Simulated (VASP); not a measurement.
**Li2BrCl: structure and properties in VASP**

Aim: relax Li2BrCl, then compute properties on the relaxed cell. The steps: rough relaxation of the start cell, full relaxation (r2SCAN-L), density, ELF and potential (r2SCAN-L), band structure (r2SCAN-L), density of states (r2SCAN-L) and bands along the symmetry lines (TB-mBJ). The cell is invented: it takes the structure of a Materials Project entry for Na2BrCl (space group 166 there), with some of its atoms replaced by other elements, volume scaled by an estimate. It may not be a known or stable phase.

Calculated with VASP 6.6.1; r2SCAN-L; plane waves and PAW (Br, Cl, Li_sv).

**1. The starting structure**

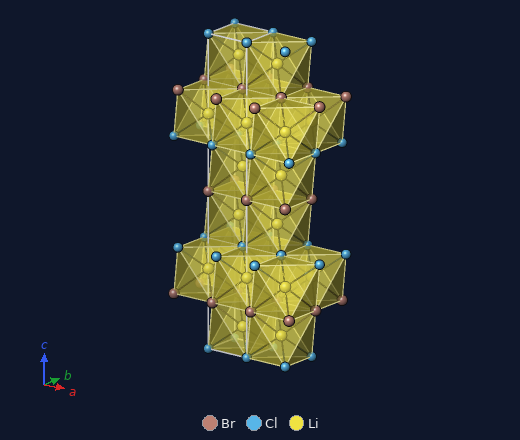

The starting structure, seen slightly off an axis (bromine pink, chlorine blue, lithium yellow). 2×1×1 cells are drawn. This picture shows the conventional cell, with its axes. Bonds to atoms that aren't drawn are left out. Some periodic images of atoms are drawn too.

As a file:

```xyz
4
Lattice="1.9039 1.0992 6.2260 -1.9039 1.0992 6.2260 0.0000 -2.1984 6.2260" Properties=species:S:1:pos:R:3 pbc="T T T"
Br    0.0000    0.0000    9.3390
Cl    0.0000    0.0000    0.0000
Li    0.0000    0.0000    4.7478
Li    0.0000    0.0000   13.9303
```

**2. Rough relaxation of the start cell**

The start is only an estimate, so a cheap relaxation brings it near a minimum before any careful run.

INCAR reads:

```
SYSTEM = Li2BrCl
PREC = Normal
ENCUT = 650
EDIFF = 1E-05
NELM = 60
ISMEAR = -1
SIGMA = 0.05
LREAL = .FALSE.
ALGO = Normal
METAGGA = R2SCANL
LASPH = .TRUE.
NBANDS = 16
LORBIT = 11
LWAVE = .FALSE.
LCHARG = .FALSE.
KPAR = 2
IBRION = 2
NSW = 40
ISIF = 3
EDIFFG = -0.04
```

POSCAR reads:

```
Li2BrCl
1.0
    1.9038950000      1.0992140000      6.2260320000
   -1.9038950000      1.0992140000      6.2260320000
    0.0000000000     -2.1984280000      6.2260320000
Br Cl Li
1 1 2
Direct
    0.5000000000      0.5000000000      0.5000000000
    0.0000000000      0.0000000000      0.0000000000
    0.2541929500      0.2541929500      0.2541929500
    0.7458070500      0.7458070500      0.7458070500
```

KPOINTS reads:

```
Automatic mesh
0
Gamma
5 5 5
0 0 0
```

Potentials, in the order of the species: Br, Cl and Li_sv (PBE family, release 64).

The run is started by

```console
mpirun -np 2 vasp_std
```

Output:

```text
[banner, memory and clock lines left out]
running    2 mpi-ranks, on    1 nodes
 distrk:  each k-point on    1 cores,    2 groups
 distr:  one band on    1 cores,    1 groups

 POSCAR found type information on POSCAR BrClLi
 POSCAR found :  3 types and       4 ions
|                                                                             |
|               ----> ADVICE to this user running VASP <----                  |
|                                                                             |
|     You enforced a specific xc type in the INCAR file but a different       |
|     [... a line on the potential file left out ...]
|     I HOPE YOU KNOW WHAT YOU ARE DOING!                                     |
|                                                                             |

 LDA part: xc-table for (None), standard interpolation
 POSCAR, INCAR and KPOINTS ok, starting setup
 FFT: planning ... GRIDC
 FFT: planning ... GRID_SOFT
 FFT: planning ... GRID
 WAVECAR not read
 entering main loop
       N       E                     dE             d eps       ncg     rms          rms(c)
DAV:   1     0.789891180862E+02    0.78989E+02   -0.98081E+03   608   0.139E+03
DAV:   2    -0.478194723252E+02   -0.12681E+03   -0.12281E+03   784   0.269E+02
DAV:   3    -0.614465800195E+02   -0.13627E+02   -0.13579E+02  1160   0.702E+01
DAV:   4    -0.618503956328E+02   -0.40382E+00   -0.40372E+00   808   0.137E+01
DAV:   5    -0.618723530311E+02   -0.21957E-01   -0.21957E-01  1016   0.239E+00    0.288E+00
DAV:   6    -0.618120573214E+02    0.60296E-01   -0.52249E-01   640   0.539E+00    0.181E+00
DAV:   7    -0.618159123567E+02   -0.38550E-02   -0.22935E-01   768   0.435E+00    0.121E+00
DAV:   8    -0.618438768307E+02   -0.27964E-01   -0.97608E-02   616   0.457E+00    0.146E-01
DAV:   9    -0.618462393634E+02   -0.23625E-02   -0.50222E-03   904   0.961E-01    0.942E-02
DAV:  10    -0.618497066863E+02   -0.34673E-02   -0.12688E-02   648   0.176E+00    0.526E-02
DAV:  11    -0.618500115274E+02   -0.30484E-03   -0.35618E-04   800   0.288E-01    0.228E-02
DAV:  12    -0.618505206736E+02   -0.50915E-03   -0.15655E-03   640   0.608E-01    0.754E-03
DAV:  13    -0.618506524537E+02   -0.13178E-03   -0.26072E-04   752   0.254E-01    0.800E-03
DAV:  14    -0.618507722006E+02   -0.11975E-03   -0.48526E-04   648   0.342E-01    0.340E-03
DAV:  15    -0.618508200298E+02   -0.47829E-04   -0.32361E-04   640   0.289E-01    0.371E-03
DAV:  16    -0.618508324678E+02   -0.12438E-04   -0.45071E-05   816   0.110E-01    0.126E-03
DAV:  17    -0.618508461924E+02   -0.13725E-04   -0.14065E-04   640   0.193E-01    0.186E-03
DAV:  18    -0.618508512303E+02   -0.50379E-05   -0.41743E-05   640   0.106E-01
   1 F= -.61850851E+02 E0= -.61850851E+02  d E =-.618509E+02
 curvature:   0.00 expect dE= 0.000E+00 dE for cont linesearch  0.000E+00
 trial: gam= 0.00000 g(F)=  0.273E-03 g(S)=  0.279E-01 ort = 0.000E+00 (trialstep = 0.100E+01)
 search vector abs. value=  0.281E-01
 bond charge predicted
       N       E                     dE             d eps       ncg     rms          rms(c)
DAV:   1    -0.619417970975E+02   -0.90951E-01   -0.17220E+00   608   0.922E+00    0.168E+00
DAV:   2    -0.618854779375E+02    0.56319E-01   -0.14010E-01   960   0.254E+00    0.717E-01
DAV:   3    -0.618742811606E+02    0.11197E-01   -0.38739E-02   672   0.112E+00    0.365E-01
DAV:   4    -0.618741702099E+02    0.11095E-03   -0.16507E-03   896   0.378E-01    0.993E-02
DAV:   5    -0.618741899125E+02   -0.19703E-04   -0.46762E-04   792   0.193E-01    0.414E-02
DAV:   6    -0.618741952164E+02   -0.53039E-05   -0.89258E-05   824   0.963E-02
   2 F= -.61874195E+02 E0= -.61874195E+02  d E =-.233440E-01
[... from here on, the cycles between the ionic steps are left out ...]
   3 F= -.61883595E+02 E0= -.61883595E+02  d E =-.327433E-01
   4 F= -.61884033E+02 E0= -.61884033E+02  d E =-.331816E-01
   5 F= -.61884029E+02 E0= -.61884029E+02  d E =-.331778E-01
   6 F= -.61884791E+02 E0= -.61884791E+02  d E =-.761548E-03
   7 F= -.61884408E+02 E0= -.61884408E+02  d E =-.379009E-03
   8 F= -.61885422E+02 E0= -.61885422E+02  d E =-.139275E-02
   9 F= -.61885974E+02 E0= -.61885974E+02  d E =-.551769E-03
  10 F= -.61885976E+02 E0= -.61885976E+02  d E =-.554105E-03
 curvature:  -0.22 expect dE=-0.983E-04 dE for cont linesearch -0.829E-07
 trial: gam= 0.12652 g(F)=  0.290E-04 g(S)=  0.412E-03 ort = 0.223E-04 (trialstep = 0.700E+00)
 search vector abs. value=  0.468E-03
 bond charge predicted
       N       E                     dE             d eps       ncg     rms          rms(c)
DAV:   1    -0.618863921185E+02   -0.41770E-03   -0.20842E-02   608   0.125E+00    0.118E-01
DAV:   2    -0.618862200205E+02    0.17210E-03   -0.10724E-03   744   0.362E-01    0.543E-02
DAV:   3    -0.618861816847E+02    0.38336E-04   -0.28434E-04   768   0.136E-01    0.265E-02
DAV:   4    -0.618862016961E+02   -0.20011E-04   -0.17748E-05   720   0.510E-02    0.802E-03
DAV:   5    -0.618862072348E+02   -0.55386E-05   -0.64878E-06   464   0.361E-02
  11 F= -.61886207E+02 E0= -.61886207E+02  d E =-.231319E-03
 trial-energy change:   -0.000231  1 .order   -0.000186   -0.000311   -0.000060
 step:   0.7761(harm=  0.8684)  dis= 0.00116  next Energy=   -61.886211 (dE=-0.235E-03)
 reached required accuracy - stopping structural energy minimisation
```

Run time: 8.3 min. Hardware: 2 MPI ranks of AMD EPYC 7R43, shared host; peak memory 0.59 GiB.

The logs omit lines about the potential files and the build; timing stands in the text.

From OUTCAR (step 2):

```text
ion  position               nearest neighbor table
   1  0.500  0.500  0.500-
   2  0.000  0.000  0.000-
   3  0.254  0.254  0.254-
   4  0.746  0.746  0.746-

  LATTYP: Found a trigonal (rhomboedric) cell.
 ALAT       =     6.6027692716
 COS(alpha) =     0.8337109166

 Subroutine GETGRP returns: Found 12 space group operations
 (whereof 12 operations were pure point group operations)

The static configuration has the point symmetry D_3d.

 Found     19 irreducible k-points:

   k-points           NKPTS =     19   k-points in BZ     NKDIM =     19   number of bands    NBANDS=     16

   dimension x,y,z NGX =    42 NGY =   42 NGZ =   42
   dimension x,y,z NGXF=    84 NGYF=   84 NGZF=   84

   ENCUT  =  650.0 eV  47.77 Ry    6.91 a.u.  13.73 13.73 13.73*2*pi/ulx,y,z

   NELECT =      20.0000    total number of electrons

 k-points in reciprocal lattice and weights: Automatic mesh
   0.00000000  0.00000000  0.00000000       0.008
   0.20000000  0.00000000  0.00000000       0.048
   0.40000000  0.00000000  0.00000000       0.048
   0.20000000  0.20000000  0.00000000       0.048
   0.40000000  0.20000000  0.00000000       0.096
  -0.40000000  0.20000000  0.00000000       0.096
  -0.20000000  0.20000000  0.00000000       0.048
   0.40000000  0.40000000  0.00000000       0.048
  -0.40000000  0.40000000  0.00000000       0.048
[...]
0.40000000  0.40000000  0.40000000       0.016
  -0.40000000  0.40000000  0.40000000       0.048

 average (electrostatic) potential at core
       1 -62.2204       2 -92.3774       3 -64.5418       4 -64.5418

 E-fermi :   2.2517

 k-point     1 :       0.0000    0.0000    0.0000
  band No.  band energies     occupation
    ...
      6      -0.3283      2.00000
      7      -0.3283      2.00000
      8       0.2347      2.00000
      9       0.9998      2.00000
     10       0.9998      2.00000
     11       6.4873      0.00000
     12       7.2670      0.00000
     13       9.8096      0.00000
     14       9.8096      0.00000
     15      11.5606      0.00000
    ...

 k-point     2 :       0.2000    0.0000    0.0000
  band No.  band energies     occupation
    ...
      6      -1.1678      2.00000
      7      -0.5123      2.00000
      8      -0.1994      2.00000
      9       0.1172      2.00000
     10       0.7257      2.00000
     11       7.4754      0.00000
     12       8.3952      0.00000
     13       9.9326      0.00000
     14      10.5599      0.00000
     15      10.6629      0.00000
    ...

 k-point     3 :       0.4000    0.0000    0.0000
  band No.  band energies     occupation
    ...
      6      -1.6584      2.00000
      7      -1.5046      2.00000
      8      -0.7812      2.00000
      9      -0.3849      2.00000
     10       0.3343      2.00000
     11       8.2625      0.00000
     12       8.4624      0.00000
     13       9.2411      0.00000
     14      10.2135      0.00000
     15      10.3667      0.00000
    ...

  Total        0.0148024      0.0148024     -0.0894453      0.0000000      0.0000000      0.0000000
  in kB        0.3207123      0.3207122     -1.9379434      0.0000000      0.0000000      0.0000000
  external PRESSURE =      -0.4321730 kB  Pullay stress =       0.0000000 kB

  energy-cutoff  :      650.00
  volume of cell :       73.95
      direct lattice vectors                 reciprocal lattice vectors
     1.850676948  1.068488568  6.232687306     0.270171410  0.155983575  0.053481479
    -1.850676948  1.068488568  6.232687306    -0.270171410  0.155983575  0.053481479
    -0.000000000 -2.136977135  6.232687306     0.000000000 -0.311967150  0.053481479

 POSITION                                       TOTAL-FORCE (eV/Angst)
 -----------------------------------------------------------------------------------
     -0.00000      0.00000      9.34903         0.000000      0.000000      0.000000
      0.00000      0.00000      0.00000        -0.000000      0.000000     -0.000000
     -0.00000      0.00000      4.76752         0.000000     -0.000000     -0.028879
     -0.00000      0.00000     13.93054        -0.000000      0.000000      0.028879
 -----------------------------------------------------------------------------------
    total drift:                               -0.000000     -0.000000      0.000000

  FREE ENERGIE OF THE ION-ELECTRON SYSTEM (eV)
  ---------------------------------------------------
  free  energy   TOTEN  =       -61.8862072348 eV

  energy  without entropy=      -61.8862072348  energy(sigma->0) =      -61.88620723

 reached required accuracy - stopping structural energy minimisation

 total charge
# of ion       s       p       d       tot
------------------------------------------
    1        1.616   3.340   0.005   4.961
    2        1.596   3.597   0.000   5.193
    3        2.003   0.015   0.000   2.017
    4        2.003   0.015   0.000   2.017
--------------------------------------------------
tot          7.218   6.966   0.005  14.189

[... 3 further parts left out ...]
```

The gap is read on the k-mesh alone, so it is an upper bound where the band edges lie off the mesh. This relaxation is a rough one on cheap settings, only to bring the start near its minimum. The PAW data sets were made with PBE, which is usual practice but a small mismatch for other functionals. The run keeps the 12 symmetry operations of its start, so it cannot find a distortion of lower symmetry.

Step by step:

| step | energy less that of the first step (eV) | largest force (eV/Å) | pressure (GPa) | volume (Å³) |
| --- | --- | --- | --- | --- |
| 1 | 0.0000 | 0.0532 | -1.58 | 78.18 |
| 2 | -0.0233 | 0.1066 | -0.92 | 76.02 |
| 3 | -0.0327 | 0.0647 | -0.12 | 74.22 |
| 4 | -0.0332 | 0.0376 | 0.15 | 73.74 |
| 5 | -0.0332 | 0.0380 | 0.12 | 73.82 |
| 6 | -0.0339 | 0.0899 | 0.05 | 73.97 |
| 7 | -0.0336 | 0.0560 | -0.36 | 74.39 |
| 8 | -0.0346 | 0.0709 | -0.12 | 74.12 |
| 9 | -0.0351 | 0.0020 | -0.18 | 74.09 |
| 10 | -0.0351 | 0.0173 | -0.17 | 74.09 |
| 11 | -0.0354 | 0.0289 | -0.04 | 73.95 |

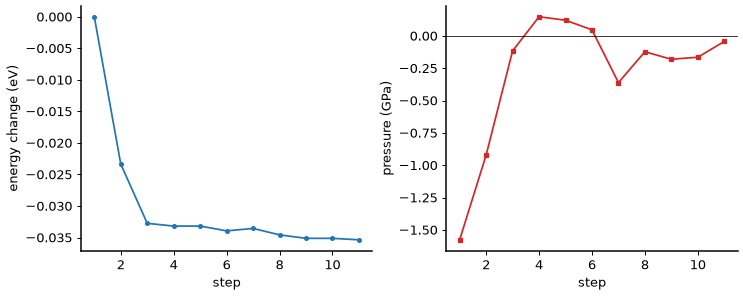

Energy and pressure along the relaxation.

| conventional cell, symmetrised | before | after | change |
| --- | --- | --- | --- |
| a (Å) | 3.808 | 3.701 | -2.8 % |
| b (Å) | 3.808 | 3.701 | -2.8 % |
| c (Å) | 18.678 | 18.698 | +0.1 % |
| volume (Å³/atom) | 19.54 | 18.49 | -5.4 % |

The atoms that moved most (Å, as changes of fractional coordinates times the final cell):

| atom | dx | dy | dz | length |
| --- | --- | --- | --- | --- |
| Li3 | 0.000 | 0.000 | 0.015 | 0.015 |
| Li4 | 0.000 | 0.000 | -0.015 | 0.015 |

Final coordinates:

```xyz
4
Lattice="1.8507 1.0685 6.2327 -1.8507 1.0685 6.2327 0.0000 -2.1370 6.2327" Properties=species:S:1:pos:R:3 pbc="T T T"
Br    0.0000    0.0000    9.3490
Cl    0.0000    0.0000    0.0000
Li    0.0000    0.0000    4.7675
Li    0.0000    0.0000   13.9305
```

This step gave:

* electrons: 20
* bands: 16
* irreducible k-points: 19
* symmetry operations: 12
* free energy (TOTEN): -61.8862 eV
* Fermi energy: 2.252 eV
* pressure: -0.04322 GPa
* metallic: no
* valence top at k: 0, 0, 0
* conduction bottom at k: 0, 0, 0
* least direct gap at k: 0, 0, 0
* SCF cycles over all ionic steps: 69
* gap on the k-mesh: 5.488 eV
* least direct gap on the k-mesh: 5.488 eV

It ends with a largest force of 0.029 eV/Å and a pressure of -0.04 GPa.

(Continued in part 2 of 3.)

[Lines on the potential files, build, host, timing and source positions are cut from VASP's logs without a mark.]

[Logs are printed without paths, hosts, clocks, repeated set-up lines and the standing remarks that a program may print on its own settings, such as how far it seeks lower states.]

[Hosts, paths, dates, database ids (printed as entryN), source tags and the programs' standing remarks are cut or masked in the printed files.]

[A measured line is paired with the nearest computed mode of its activity, which favours agreement.]

[In band tables of VASP the shares of atoms and orbitals are scaled to a sum of 1 inside the atoms' spheres.]
